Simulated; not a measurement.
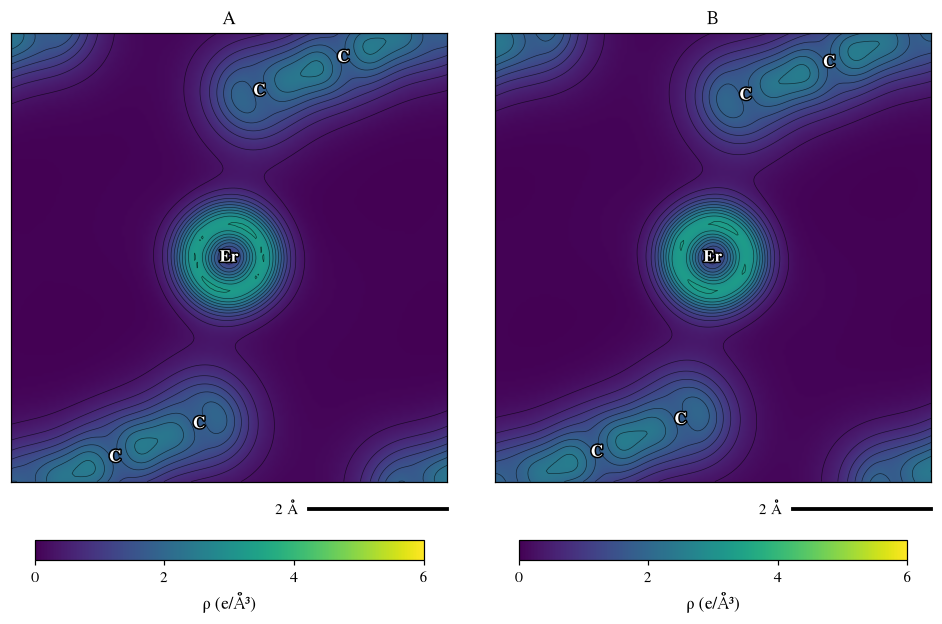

ErC₃. The valence charge density (pseudo) of two cells that differ in size and shape, on the (11̄0) plane of each (indices in the axes of the calculation cell), at one length scale and on one colour scale; one has 13.6 and the other 14.5 Å³ an atom.

A generated structure, not necessarily the stable one; computed without spin polarisation; no Hubbard U on the f states and no spin–orbit coupling.

These are results of an electronic-structure code, DFT PBE, scalar-relativistic, plane waves, PAW; 4f electrons in the core of a trivalent norm-conserving potential, not measurements.

In a pseudopotential calculation such maps are meaningful between the atoms, not at the nuclei.

The larger cell:

```cif
data_structure
_symmetry_space_group_name_H-M 'P 1'
_symmetry_Int_Tables_number 1
_cell_length_a 3.5885
_cell_length_b 3.5885
_cell_length_c 5.6012
_cell_angle_alpha 108.735
_cell_angle_beta 108.735
_cell_angle_gamma 59.919
_cell_volume 57.97
loop_
_atom_site_label
_atom_site_type_symbol
_atom_site_fract_x
_atom_site_fract_y
_atom_site_fract_z
_atom_site_occupancy
Er1 Er 0.00000 0.00000 0.50000 1
C1 C 0.50000 0.50000 0.00000 1
C2 C 0.58390 0.58390 0.25108 1
C3 C 0.41610 0.41610 0.74892 1
```

The smaller cell: a = 3.487 Å, b = 3.487 Å, c = 5.553 Å, α = 108.38°, β = 108.38°, γ = 59.85°.

> Which is the denser cell? Describe the effect of the change.

Panel B is the smaller cell, by 6 % in volume. From the larger cell to the smaller, the shortest Er–C contact goes from 2.44 to 2.39 Å, and the density at its midpoint from 0.36 to 0.4 e/Å³; C–C goes from 1.31 to 1.30 Å; the pressure goes from 3.0 to 11 GPa.

Cost: of two timed runs behind this (PBE fixed-volume relaxation; inputs of 4 atoms), the shorter needed 96 s of wall time and the longer 98 s, on one thread of Intel Xeon 6975P-C (Granite Rapids). Launch command: `dft run input.yaml --threads 1 --pin off --max-ram 2816MiB --backend cpu --events-out ev --progress --plain --runs-dir out`. The hosts were shared, so the times are rough. The program was a development build.
